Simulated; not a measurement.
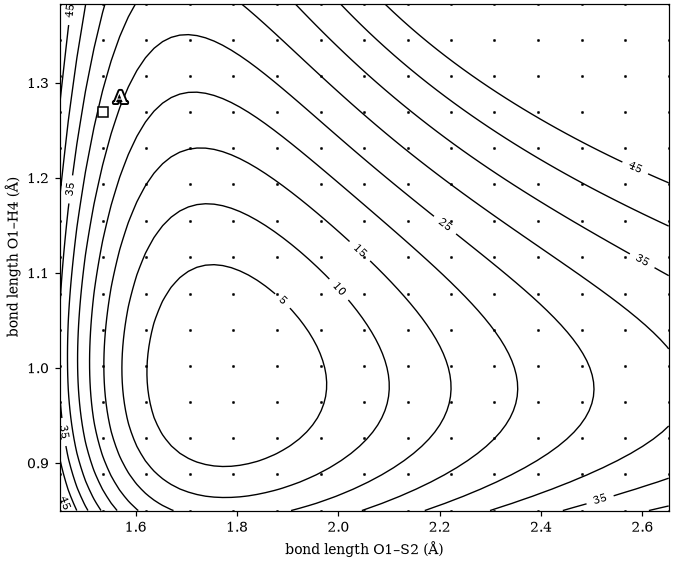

H₃OSSi, SMILES OS[SiH2-], charge −1. The first coordinate is: bond length O1–S2; the second: bond length O1–H4. Nothing is relaxed (all other coordinates rigid). Grid: 15 × 15 points. All energies are given in kcal/mol relative to the relaxed molecule at the same level. The reference is spin-restricted, which grows unreliable where a bond is stretched far. Method: RKS PBE-D4/def2-TZVPD.

Drawn: contour lines labelled in kcal/mol (none above 45), dots at the grid points, the point A. Between grid points the surface is interpolated.

Question: Is A at rest? If not, where is it pushed?

Answer: A, at bond length O1–S2 = 1.536 Å, bond length O1–H4 = 1.269 Å, is not a stationary point. The computed force is 132 kcal/mol for each Å towards larger values of bond length O1–S2 and 64 kcal/mol for each Å towards smaller values of bond length O1–H4.

Run time: the run behind this (6 atoms in its input) needed 16 min (wall time) on one thread of Arm Neoverse V2. The host was shared, so the time is rough. The program was a development build.
